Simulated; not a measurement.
**Single-point calculation of Mg₂H₃ (charge −1)**

Mg₂H₃, charge −1, computed with RKS PBE with 10 % exact exchange/def2-TZVPD.

The geometry comes from this level: PBE-D4/def2-TZVPD.

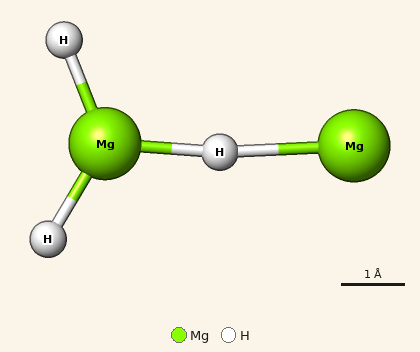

Fig. 1: The structure (ball-and-stick view, seen on its broad side). Sticks mark near contacts. Bond lengths as drawn: H–Mg 1.78 to 2.16 Å.

**Input**
```yaml
crystal:
  periodic: [false, false, false]
  atoms:
    - {symbol: Mg, position_ang: [-0.727788, 0.342192, -3.038454]}
    - {symbol: Mg, position_ang: [0.199646, -0.091311, 0.827131]}
    - {symbol: H, position_ang: [-0.160285, 1.379617, 1.765271]}
    - {symbol: H, position_ang: [-0.177211, 0.000974, -0.980706]}
    - {symbol: H, position_ang: [0.865628, -1.631472, 1.426768]}
basis:
  gaussian: {orbitals: def2-TZVPD, initial_orbitals: start.molden}
total_charge: -1
hamiltonian: {xc: {text: "exchange = 0.90*pbe_x + 0.10*exact_x\ncorrelation = pbe_c"}}
scf: {omitted_lower_state_checks: [starts]}
output: {orbitals: {seedname: orbitals}}
```

Machine: 4 threads of Arm Neoverse V1, 23 GiB of memory available, shared host.

Command:
```bash
dft run in.yaml --threads 4 --pin off --events-out ev --progress --plain --max-ram 3916MiB
```

**Log**
```
Functional definition: unnamed
  exchange = 0.90*pbe_x + 0.10*exact_x
  correlation = pbe_c
these checks for a lower state are left out or cut short: starts
769 factors; their error is unknown
mean field evaluation 1: about -10930.8222 eV, gradient 3.6e0 eV
mean field evaluation 2: about -10930.8363 eV, gradient 2.0e-2 eV
mean field evaluation 4: about -10930.8558 eV, gradient 1.1e-5 eV
mean field -10930.85581763 eV, -401.7015420976 hartree, gradient 2.8e-5 eV, S^2 0.000000; 0 other end points of the search recorded, 0 dependent functions left out
reference -10930.85586656 eV, -401.7015438958 hartree; 14, 14 occupied and 83, 83 virtual orbitals, 769 factors
Total energy: -10930.85586656 eV, -401.7015438958 hartree
Checks for a lower state left out: starts
```

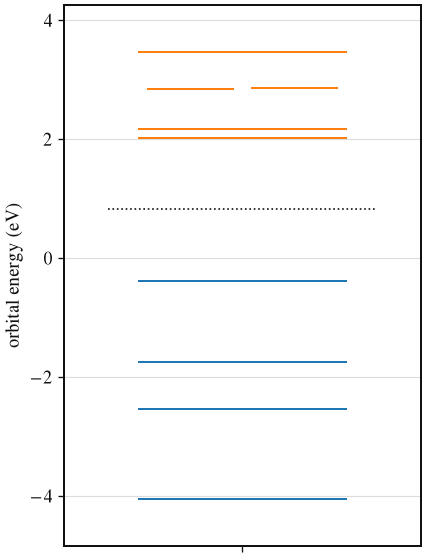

Fig. 2: Orbital energies near the frontier; the dotted line parts filled from empty levels, and levels within 0.02 eV of each other stand side by side. Highest filled −0.39 eV, lowest empty 2.02 eV, 2.41 eV apart.

**Key numbers**

```csv
quantity,value
outcome,converged
total energy,−10930.8559 eV
SCF solution under orbital rotations,stable
HOMO,−0.39 eV
LUMO,2.02 eV
wall time,0.55 s (CPU time 1.7 s)
peak memory,0.15 GiB
```
